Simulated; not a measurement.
# CH₂AlGeO (doublet): what the fields show

```yaml
atoms:
  - { symbol: C, position_ang: [0.5628, 0.7005, 2.9774] }
  - { symbol: Al, position_ang: [1.8548, -0.7318, 2.8770] }
  - { symbol: Ge, position_ang: [-0.1284, 0.0553, 1.2069] }
  - { symbol: O, position_ang: [1.1838, -1.2244, 1.3336] }
  - { symbol: H, position_ang: [0.2199, 1.5391, 3.5975] }
  - { symbol: H, position_ang: [3.0666, -1.4163, 3.6307] }
```

Geometry: r2SCAN-D4/def2-SVP.

Level of theory: isolated molecule in a Gaussian basis; Kohn-Sham density functional theory, functional PBE0.

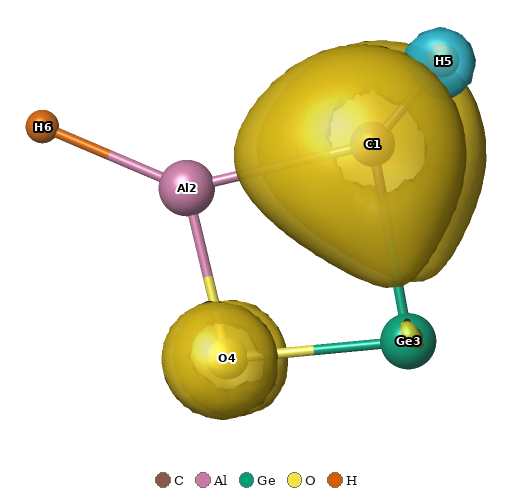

Figure 1. Isosurfaces of the spin density (α minus β) at +0.02 (yellow) and −0.02 e/Å³ (cyan), seen across its widest extent.

Question: Where is the unpaired spin?

Answer: The unpaired spin (1 electron) lies mostly on C1 (about 0.7), O4 (about 0.1), Al2 (about 0.1) and Ge3 (about 0.1), in electrons by Hirshfeld's partition.

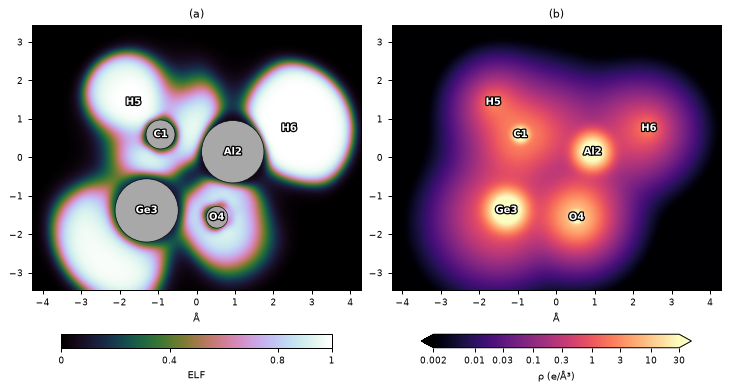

Figure 2. (a) ELF; (b) electron density on the molecular plane. Grey discs cover the atomic cores in the ELF map.

Question: Interpret the plot.

Answer: The section cuts through C, Al, Ge, O and H sites.
Al–O (1.75 Å): ρ at the midpoint is about 0.84 e/Å³; the ELF peaks at about 0.85 in the valence shell of O, 0.6 Å from its nucleus, and is about 0.55 at the midpoint.
Ge–O (1.84 Å): ρ is about 0.87 e/Å³ halfway; the ELF peaks at about 0.85 in the valence shell of O, 0.6 Å from its nucleus, and is about 0.35 at the midpoint.
C–Al (1.93 Å): the density is about 0.69 e/Å³ at the midpoint; the ELF peaks at about 0.90 between the atoms: a shared but strongly polarised pair.
C–Ge (2.01 Å): the density is about 0.78 e/Å³ at the midpoint; the ELF peaks at about 0.90 in the valence shell of C, 0.7 Å from its nucleus, and is about 0.65 at the midpoint.
C–H (1.10 Å): the density is about 2 e/Å³ at the midpoint; the ELF climbs to about 1 towards the hydrogen, as it does in any bond to H (an ordinary covalent bond to hydrogen).
The ELF also peaks beside O4, away from the bonds: non-bonding electrons, paired or unpaired.

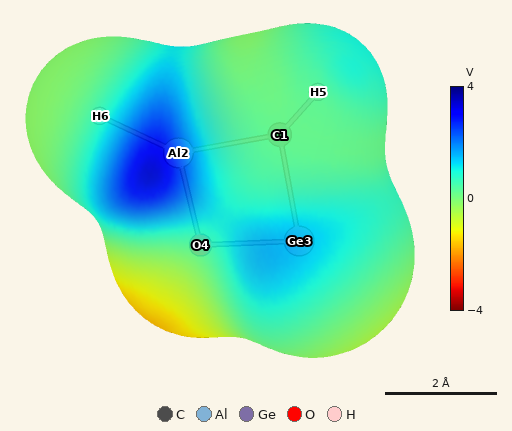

Figure 3. The electrostatic potential painted on the density surface at 0.002 e/bohr³, seen at a tilt; red is negative and blue positive.

Question: Which sites attract a positive test charge, and which a negative one?

Answer: A positive charge is drawn to the negative regions and a negative charge to the positive ones. The most negative region (about −1.7 V) lies over O4, the most positive (about +3.3 V) over Al2. O4 is a likely acceptor of a hydrogen bond.

The run behind this (6 atoms in its input) took 13 s (wall time) on 2 threads of Intel Xeon 6975P-C (Granite Rapids). The command was `dft run input.yaml --threads 2 --pin off --max-ram 4350MiB --events-out events.jsonl --progress --plain --runs-dir runs`. The host was shared with other jobs. The program was a development build.
